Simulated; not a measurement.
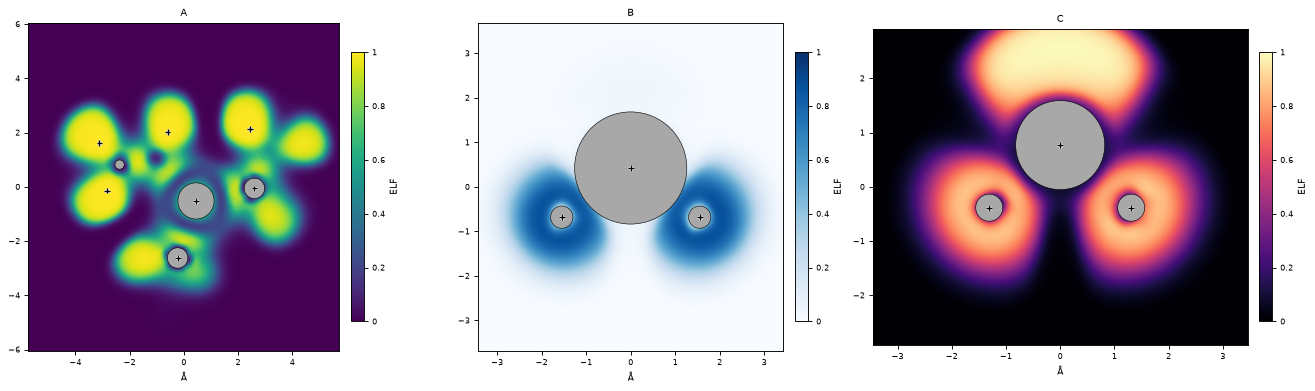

The electron localisation function of 3 systems, each on a plane through atoms (crosses mark nuclei in the plane; grey discs cover the cores).

Theory: RKS PBE0-D4/def2-TZVP.

System 1: ClF$_{3}$Zr (ZrClF3), the plane of atoms F3, Zr1 and F4. Geometry: PBE-D4/def2-SVP; core potentials replace the inner electrons of Zr.

```yaml
atoms:
  - { symbol: Zr, position_ang: [-0.0003, 0.0006, -0.0817] }
  - { symbol: Cl, position_ang: [0.0083, -0.0160, 2.2725] }
  - { symbol: F, position_ang: [1.7862, 0.0096, -0.7368] }
  - { symbol: F, position_ang: [-0.9009, 1.5521, -0.7160] }
  - { symbol: F, position_ang: [-0.8933, -1.5462, -0.7379] }
```

System 2: F$_{2}$Ge, the molecular plane. Geometry: PBE0-D4/def2-TZVP.

```xyz
3

Ge    0.2561   -0.5921    0.4194
F    -0.7688    0.7578    0.8334
F     0.5128   -0.1657   -1.2528
```

System 3: C$_{6}$H$_{17}$InS (In(H2S)Et3), the plane of atoms C5, In1 and C19. Geometry: r2SCAN-D4/def2-SVP; core potentials replace the inner electrons of In.

```xyz
25

In   -0.0788   -0.1404   -0.2548
S     0.2542   -0.2236    2.6477
H     0.8014   -1.4603    2.6131
H     1.4668    0.3744    2.5924
C     2.0963    0.0472   -0.5946
C     2.4981    0.0193   -2.0706
H     2.5964   -0.7750   -0.0500
H     2.4406    0.9869   -0.1244
H     3.5908    0.1101   -2.2158
H     2.1907   -0.9194   -2.5631
H     2.0349    0.8439   -2.6395
C    -1.2933    1.6941   -0.2059
C    -0.6300    2.8447    0.5508
H    -2.2752    1.4482    0.2363
H    -1.4984    1.9914   -1.2510
H    -1.2439    3.7648    0.5510
H    -0.4507    2.5917    1.6122
H     0.3495    3.1142    0.1178
C    -1.0360   -2.1226   -0.3264
C    -2.3046   -2.2234    0.5194
H    -0.2926   -2.8795   -0.0169
H    -1.2627   -2.3465   -1.3846
H    -2.7731   -3.2241    0.4690
H    -2.1110   -2.0207    1.5882
H    -3.0694   -1.4956    0.1996
```

### Match each panel to its system.

Panel A is system 3, C$_{6}$H$_{17}$InS: the plane holds In, C and H. C–In (2.21 Å): the ELF peaks at about 0.90 in the valence shell of C, 0.6 Å from its nucleus, and drops to about 0.20 between the two atoms. Panel B is system 1, ClF$_{3}$Zr: the plane holds Zr and F. Zr–F (1.90 Å): the ELF is about 0.25 at the midpoint. Panel C is system 2, F$_{2}$Ge: the plane holds Ge and F. Ge–F (1.74 Å): the ELF peaks at about 0.80 in the valence shell of F, 0.5 Å from its nucleus, and is about 0.25 at the midpoint.

Timing: 3 timed runs behind this (PBE0-D4/def2-TZVP single point; inputs of 3 to 25 atoms) needed 0.65 to 20 s of wall time each, on 4 threads of Arm Neoverse V1 or Arm Neoverse V2. Launch command of the longest: `dft run in.yaml --threads 4 --pin off --events-out ev --progress --plain --max-ram 6963MiB`. The hosts were shared with other jobs. The program was a development build.
